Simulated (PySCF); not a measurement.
## Geometry relaxation of CH2BrCl (charge +1) (part 1 of 2)

System: CH2BrCl, charge +1, multiplicity 2.
Method: HF/3-21G, UHF (PySCF 2.14.0).

The atoms were displaced at random from an optimised geometry. The geometry is that of the parent species in another charge or spin state.

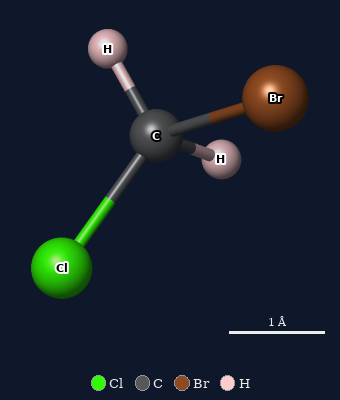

The structure as given in the input (ball-and-stick view, seen at a tilt). Bond lengths as drawn: Br–C 2.00 Å, C–Cl 1.74 Å and C–H 1.07 to 1.14 Å.

The input (calc.py)
```python
import numpy
from pyscf import gto, symm
from pyscf.hessian import thermo
from pyscf.geomopt.geometric_solver import kernel as optimise

system = gto.M(
    atom='''
Cl  -1.639227   0.113736   0.517571
C   -0.031073   0.097200  -0.147704
Br   1.326715  -0.621659   1.139331
H    0.352238   1.033244  -0.490929
H   -0.022802  -0.648538  -1.011812
''',
    basis='3-21g',
    spin=1,
    verbose=3,
    charge=1,
    max_memory=1860,
)

myscf = system.UHF()
myscf.conv_tol = 1e-10
myscf = myscf.newton()
converged, mol_eq = optimise(myscf, maxsteps=80)
print('converged:', converged)
print(mol_eq.tostring())

myscf.reset(mol_eq)
system = mol_eq
myscf.kernel()
etot = myscf.e_tot
print('Final energy', etot)
hess = myscf.Hessian().kernel()
modes = thermo.harmonic_analysis(system, hess)
print('frequencies (1/cm)', numpy.round(modes['freq_wavenumber'], 1))
symm.geom.TOLERANCE = 1e-3  # for the symmetry number
th = thermo.thermo(myscf, modes['freq_au'], 298.15, 101325)
thermo.dump_thermo(system, th)
```

Hardware: 1 thread of Arm Neoverse V1, 24 GiB of memory available, shared host.

Launched with:
```bash
OMP_NUM_THREADS=1 python calc.py
```

Output
```
#|     Arguments passed to driver run_optimizer():      |#
customengine              <pyscf.geomopt.geometric_solver.PySCFEngine object>
maxiter                   80
----------------------------------------------------------
Custom engine selected.
Bonds will be generated from interatomic distances less than 1.20 times sum of covalent radii
15 internal coordinates being used (instead of 15 Cartesians)
Internal coordinate system (atoms numbered from 1):
Distance 1-2
Distance 2-3
Distance 2-4
Distance 2-5
Angle 1-2-3
Angle 1-2-4
Angle 1-2-5
Angle 3-2-4
Angle 3-2-5
Angle 4-2-5
Translation-X 1-5
Translation-Y 1-5
Translation-Z 1-5
Rotation-A 1-5
Rotation-B 1-5
Rotation-C 1-5
<class 'geometric.internal.Distance'> : 4
<class 'geometric.internal.Angle'> : 6
<class 'geometric.internal.TranslationX'> : 1
<class 'geometric.internal.TranslationY'> : 1
<class 'geometric.internal.TranslationZ'> : 1
<class 'geometric.internal.RotationA'> : 1
<class 'geometric.internal.RotationB'> : 1
<class 'geometric.internal.RotationC'> : 1
> ===== Optimization Info: ====
> Job type: Energy minimization
> Maximum number of optimization cycles: 80
> Initial / maximum trust radius (Angstrom): 0.100 / 0.300
> Convergence Criteria:
> Will converge when all 5 criteria are reached:
>  |Delta-E| < 1.00e-06
>  RMS-Grad  < 3.00e-04
>  Max-Grad  < 4.50e-04
>  RMS-Disp  < 1.20e-03
>  Max-Disp  < 1.80e-03
> === End Optimization Info ===

Geometry optimization cycle 1
Cartesian coordinates (Angstrom)
 Atom        New coordinates             dX        dY        dZ
  Cl  -1.639227   0.113736   0.517571    0.000000  0.000000  0.000000
   C  -0.031073   0.097200  -0.147704    0.000000 -0.000000  0.000000
  Br   1.326715  -0.621659   1.139331    0.000000  0.000000  0.000000
   H   0.352238   1.033244  -0.490929    0.000000  0.000000  0.000000
   H  -0.022802  -0.648538  -1.011812    0.000000  0.000000  0.000000

WARN: Mole.unit (angstrom) is changed to Bohr

WARN: HOMO -0.352382481415309 >= LUMO -0.352382481415309

converged SCF energy = -3055.77107255833  <S^2> = 0.75694158  2S+1 = 2.0069296
--------------- SecondOrderUHF_Scanner gradients ---------------
         x                y                z
0 Cl     0.0291835987    -0.0070147323    -0.0147588951
1 C    -0.0064955594     0.0314623635     0.0595473686
2 Br    -0.0148230139     0.0059196870    -0.0109467906
3 H    -0.0006330662    -0.0083419833    -0.0047655596
4 H    -0.0072319591    -0.0220253348    -0.0290761233
----------------------------------------------
cycle 1: E = -3055.77107256  dE = -3055.77  norm(grad) = 0.0868724
Step    0 : Gradient = 3.885e-02/6.766e-02 (rms/max) Energy = -3055.7710725583
Hessian Eigenvalues: 5.00000e-02 5.00000e-02 5.00000e-02 ... 2.94860e-01 3.14352e-01 3.74670e-01

Geometry optimization cycle 2
Cartesian coordinates (Angstrom)
 Atom        New coordinates             dX        dY        dZ
  Cl  -1.693428   0.155774   0.527876   -0.054201  0.042038  0.010305
   C  -0.050260   0.063478  -0.189750   -0.019187 -0.033722 -0.042046
  Br   1.375238  -0.634023   1.142872    0.048523 -0.012364  0.003541
   H   0.333346   1.028630  -0.473354   -0.018892 -0.004614  0.017575
   H   0.020954  -0.639875  -1.001188    0.043756  0.008663  0.010624
converged SCF energy = -3055.77838626703  <S^2> = 0.7592989  2S+1 = 2.0092774
--------------- SecondOrderUHF_Scanner gradients ---------------
         x                y                z
0 Cl    -0.0007210606     0.0010498868    -0.0013498417
1 C     0.0027346851    -0.0054183683     0.0130759197
2 Br    -0.0040375254     0.0023581155    -0.0056775673
3 H     0.0000264254    -0.0013104281    -0.0039057905
4 H     0.0019974755     0.0033207941    -0.0021427202
----------------------------------------------
cycle 2: E = -3055.77838627  dE = -0.00731371  norm(grad) = 0.0173764
Step    1 : Displace = 5.176e-02/6.936e-02 (rms/max) Trust = 1.000e-01 (=) Grad = 7.771e-03/1.442e-02 (rms/max) E (change) = -3055.7783862670 (-7.314e-03) Quality = 1.077
Hessian Eigenvalues: 5.00000e-02 5.00000e-02 5.00000e-02 ... 3.03620e-01 3.39532e-01 3.75160e-01

Geometry optimization cycle 3
Cartesian coordinates (Angstrom)
 Atom        New coordinates             dX        dY        dZ
  Cl  -1.687513   0.152741   0.532772    0.005914 -0.003033  0.004896
   C  -0.052910   0.069181  -0.214335   -0.002651  0.005704 -0.024585
  Br   1.378810  -0.637838   1.157573    0.003573 -0.003815  0.014701
   H   0.334738   1.042668  -0.465266    0.001392  0.014038  0.008088
   H   0.012726  -0.652769  -1.004288   -0.008228 -0.012894 -0.003100
converged SCF energy = -3055.77914051505  <S^2> = 0.7607301  2S+1 = 2.0107015
--------------- SecondOrderUHF_Scanner gradients ---------------
         x                y                z
0 Cl    -0.0014942872     0.0006710841     0.0003405634
1 C     0.0041591655    -0.0057427344     0.0030290574
2 Br    -0.0029592488     0.0015341181    -0.0031264857
3 H    -0.0000319176     0.0011453774    -0.0011710321
4 H     0.0003262881     0.0023921548     0.0009278970
----------------------------------------------
cycle 3: E = -3055.77914052  dE = -0.000754248  norm(grad) = 0.0096183
Step    2 : Displace = 1.711e-02/2.538e-02 (rms/max) Trust = 1.414e-01 (+) Grad = 4.301e-03/7.711e-03 (rms/max) E (change) = -3055.7791405150 (-7.542e-04) Quality = 1.367
Hessian Eigenvalues: 5.00000e-02 5.00000e-02 5.00000e-02 ... 3.03050e-01 3.33252e-01 3.79062e-01

Geometry optimization cycle 4
Cartesian coordinates (Angstrom)
 Atom        New coordinates             dX        dY        dZ
  Cl  -1.686132   0.150715   0.533422    0.001382 -0.002026  0.000650
   C  -0.059088   0.077121  -0.228871   -0.006178  0.007939 -0.014536
  Br   1.389292  -0.643117   1.172041    0.010481 -0.005279  0.014468
   H   0.335871   1.049507  -0.461747    0.001133  0.006839  0.003519
   H   0.005908  -0.660243  -1.008388   -0.006818 -0.007474 -0.004101
converged SCF energy = -3055.7794395073  <S^2> = 0.76210248  2S+1 = 2.0120661
--------------- SecondOrderUHF_Scanner gradients ---------------
         x                y                z
0 Cl    -0.0021123475     0.0013661730    -0.0026588414
1 C    -0.0028877253    -0.0026581317     0.0094474396
2 Br     0.0014208282     0.0009616313    -0.0034891658
3 H     0.0019227807     0.0008426957    -0.0012623169
4 H     0.0016564640    -0.0005123684    -0.0020371155
----------------------------------------------
cycle 4: E = -3055.77943951  dE = -0.000298992  norm(grad) = 0.0120967
Step    3 : Displace = 1.300e-02/1.864e-02 (rms/max) Trust = 2.000e-01 (+) Grad = 5.410e-03/1.023e-02 (rms/max) E (change) = -3055.7794395073 (-2.990e-04) Quality = 1.419
Hessian Eigenvalues: 1.17600e-03 5.00000e-02 5.00000e-02 ... 3.20229e-01 3.75678e-01 2.52582e+00

Geometry optimization cycle 5
Cartesian coordinates (Angstrom)
 Atom        New coordinates             dX        dY        dZ
  Cl  -1.476866   0.048904   0.621728    0.209266 -0.101811  0.088306
   C  -0.189424   0.265573  -0.590356   -0.130336  0.188453 -0.361486
  Br   1.408074  -0.718798   1.452291    0.018782 -0.075681  0.280250
   H   0.350607   1.121565  -0.416296    0.014736  0.072058  0.045451
   H  -0.106540  -0.743261  -1.060910   -0.112448 -0.083018 -0.052522
converged SCF energy = -3055.73529884826  <S^2> = 0.76408915  2S+1 = 2.0140399
--------------- SecondOrderUHF_Scanner gradients ---------------
         x                y                z
0 Cl     0.0151438047    -0.0162901424     0.0156323991
1 C     0.0286138292     0.0949398086    -0.0602297858
2 Br    -0.0099410151     0.0009611777     0.0034244377
3 H    -0.0227585143    -0.0387853717     0.0230437920
4 H    -0.0110581044    -0.0408254722     0.0181291569
----------------------------------------------
cycle 5: E = -3055.73529885  dE = 0.0441407  norm(grad) = 0.137773
Step    4 : Displace = 2.681e-01/4.279e-01 (rms/max) Trust = 2.828e-01 (+) Grad = 6.161e-02/1.160e-01 (rms/max) E (change) = -3055.7352988483 (+4.414e-02) Quality = -6.752
Rejecting step - quality is lower than -1.0
Hessian Eigenvalues: 1.17600e-03 5.00000e-02 5.00000e-02 ... 3.20229e-01 3.75678e-01 2.52582e+00

Geometry optimization cycle 6
Cartesian coordinates (Angstrom)
 Atom        New coordinates             dX        dY        dZ
  Cl  -1.616596   0.108984   0.573115   -0.139729  0.060080 -0.048614
   C  -0.118512   0.166357  -0.401708    0.070912 -0.099216  0.188649
  Br   1.436379  -0.692639   1.331819    0.028305  0.026158 -0.120472
   H   0.342604   1.106971  -0.443343   -0.008003 -0.014594 -0.027047
   H  -0.058024  -0.715690  -1.053426    0.048517  0.027571  0.007484
converged SCF energy = -3055.76953091134  <S^2> = 0.7747962  2S+1 = 2.0246444
--------------- SecondOrderUHF_Scanner gradients ---------------
         x                y                z
0 Cl    -0.0013738768    -0.0060356568     0.0076651838
1 C     0.0167342998     0.0471573238    -0.0261229077
2 Br     0.0019448277    -0.0026756078     0.0087868688
3 H    -0.0093719365    -0.0148913482     0.0120521127
4 H    -0.0079333142    -0.0235547110    -0.0023812577
----------------------------------------------
cycle 6: E = -3055.76953091  dE = -0.0342321  norm(grad) = 0.0667064
Step    5 : Displace = 1.361e-01/2.033e-01 (rms/max) Trust = 1.340e-01 (x) Grad = 2.983e-02/5.645e-02 (rms/max) E (change) = -3055.7695309113 (+9.909e-03) Quality = -2.579
Rejecting step - quality is lower than -1.0
Hessian Eigenvalues: 1.17600e-03 5.00000e-02 5.00000e-02 ... 3.20229e-01 3.75678e-01 2.52582e+00

Geometry optimization cycle 7
Cartesian coordinates (Angstrom)
 Atom        New coordinates             dX        dY        dZ
  Cl  -1.656662   0.131140   0.552184   -0.040067  0.022156 -0.020931
   C  -0.086828   0.120859  -0.312541    0.031684 -0.045498  0.089166
  Br   1.417380  -0.668996   1.253295   -0.018999  0.023643 -0.078525
   H   0.339467   1.082297  -0.452744   -0.003137 -0.024674 -0.009400
   H  -0.027506  -0.691317  -1.033737    0.030517  0.024373  0.019689
converged SCF energy = -3055.77756281337  <S^2> = 0.77097482  2S+1 = 2.020866
--------------- SecondOrderUHF_Scanner gradients ---------------
         x                y                z
0 Cl    -0.0023868921    -0.0020356454     0.0019872649
1 C     0.0053553080     0.0232612745    -0.0096316821
2 Br     0.0045353189    -0.0023731612     0.0061453168
3 H    -0.0034986538    -0.0060634962     0.0060037670
4 H    -0.0040050809    -0.0127889718    -0.0045046667
----------------------------------------------
cycle 7: E = -3055.77756281  dE = -0.0080319  norm(grad) = 0.0320193
Step    6 : Displace = 6.817e-02/9.838e-02 (rms/max) Trust = 6.702e-02 (x) Grad = 1.432e-02/2.574e-02 (rms/max) E (change) = -3055.7775628134 (+1.877e-03) Quality = -0.926
Hessian Eigenvalues: 4.29015e-02 5.00000e-02 5.00000e-02 ... 3.19762e-01 3.82488e-01 1.98759e+00

Geometry optimization cycle 8
Cartesian coordinates (Angstrom)
 Atom        New coordinates             dX        dY        dZ
  Cl  -1.670875   0.140997   0.543651   -0.014213  0.009857 -0.008533
   C  -0.075928   0.096681  -0.270725    0.010900 -0.024178  0.041817
  Br   1.404767  -0.659831   1.215645   -0.012613  0.009165 -0.037650
   H   0.335863   1.066915  -0.463310   -0.003605 -0.015382 -0.010567
   H  -0.007975  -0.670779  -1.018804    0.019531  0.020537  0.014933
converged SCF energy = -3055.77952528714  <S^2> = 0.76668232  2S+1 = 2.0166133
--------------- SecondOrderUHF_Scanner gradients ---------------
         x                y                z
0 Cl    -0.0014862882    -0.0000282702    -0.0006281891
1 C    -0.0018000330     0.0034784417    -0.0031113008
2 Br     0.0041360968    -0.0014467272     0.0028187516
3 H     0.0001870771     0.0000462256     0.0012764215
4 H    -0.0010368528    -0.0020496699    -0.0003556831
----------------------------------------------
cycle 8: E = -3055.77952529  dE = -0.00196247  norm(grad) = 0.00786379
Step    7 : Displace = 3.426e-02/4.949e-02 (rms/max) Trust = 3.351e-02 (-) Grad = 3.517e-03/5.210e-03 (rms/max) E (change) = -3055.7795252871 (-1.962e-03) Quality = 1.076
Hessian Eigenvalues: 3.76181e-02 5.00000e-02 5.00000e-02 ... 3.21819e-01 3.87447e-01 1.99452e+00

Geometry optimization cycle 9
Cartesian coordinates (Angstrom)
 Atom        New coordinates             dX        dY        dZ
  Cl  -1.672659   0.143929   0.545898   -0.001784  0.002932  0.002247
   C  -0.068992   0.087616  -0.247285    0.006936 -0.009064  0.023440
  Br   1.383617  -0.649349   1.188499   -0.021150  0.010482 -0.027145
   H   0.337077   1.055649  -0.466357    0.001214 -0.011266 -0.003047
   H   0.006809  -0.663863  -1.014299    0.014784  0.006917  0.004505
converged SCF energy = -3055.77976190351  <S^2> = 0.76341421  2S+1 = 2.0133695
--------------- SecondOrderUHF_Scanner gradients ---------------
         x                y                z
0 Cl     0.0005181358     0.0004660379    -0.0018314902
1 C    -0.0057712882     0.0021624295     0.0056761875
2 Br     0.0014617092     0.0001503942    -0.0014737525
3 H     0.0017194763    -0.0006083740    -0.0002215158
4 H     0.0020719669    -0.0021704876    -0.0021494291
----------------------------------------------
cycle 9: E = -3055.7797619  dE = -0.000236616  norm(grad) = 0.00976596
Step    8 : Displace = 2.198e-02/3.597e-02 (rms/max) Trust = 4.739e-02 (+) Grad = 4.367e-03/8.379e-03 (rms/max) E (change) = -3055.7797619035 (-2.366e-04) Quality = 0.763
Hessian Eigenvalues: 4.35097e-02 5.00000e-02 5.00000e-02 ... 3.21336e-01 3.87306e-01 1.97867e+00

Geometry optimization cycle 10
Cartesian coordinates (Angstrom)
 Atom        New coordinates             dX        dY        dZ
  Cl  -1.670932   0.142683   0.544781    0.001728 -0.001246 -0.001117
   C  -0.067655   0.088434  -0.250621    0.001337  0.000817 -0.003336
  Br   1.387678  -0.651971   1.196146    0.004061 -0.002622  0.007647
   H   0.335258   1.058045  -0.467822   -0.001818  0.002395 -0.001465
   H   0.001501  -0.663207  -1.016028   -0.005308  0.000656 -0.001729
converged SCF energy = -3055.77980969357  <S^2> = 0.76398545  2S+1 = 2.0139369
--------------- SecondOrderUHF_Scanner gradients ---------------
         x                y                z
0 Cl     0.0002633923     0.0003780584    -0.0019291407
1 C    -0.0042493615     0.0016967975     0.0039197516
2 Br     0.0023123954    -0.0003848850    -0.0000577265
3 H     0.0008994710    -0.0003728854    -0.0003241156
4 H     0.0007741028    -0.0013170855    -0.0016087688
----------------------------------------------
cycle 10: E = -3055.77980969  dE = -4.77901e-05  norm(grad) = 0.00719086
Step    9 : Displace = 5.366e-03/9.006e-03 (rms/max) Trust = 6.702e-02 (+) Grad = 3.216e-03/6.025e-03 (rms/max) E (change) = -3055.7798096936 (-4.779e-05) Quality = 1.232
Hessian Eigenvalues: 4.68857e-02 5.00000e-02 5.00000e-02 ... 3.35798e-01 3.87338e-01 1.27281e+00

Geometry optimization cycle 11
Cartesian coordinates (Angstrom)
 Atom        New coordinates             dX        dY        dZ
  Cl  -1.669038   0.141198   0.546449    0.001894 -0.001485  0.001668
   C  -0.066100   0.088704  -0.252979    0.001555  0.000270 -0.002359
  Br   1.385868  -0.652094   1.198635   -0.001810 -0.000123  0.002489
   H   0.335375   1.059447  -0.468507    0.000117  0.001402 -0.000686
   H  -0.000255  -0.663272  -1.017140   -0.001756 -0.000065 -0.001112
converged SCF energy = -3055.77984731781  <S^2> = 0.76406371  2S+1 = 2.0140146
```

Time and hardware: the PySCF run behind this (5 atoms in its input) took 25 s of wall time on one thread of Arm Neoverse V1. The machine was shared, so the time is rough.
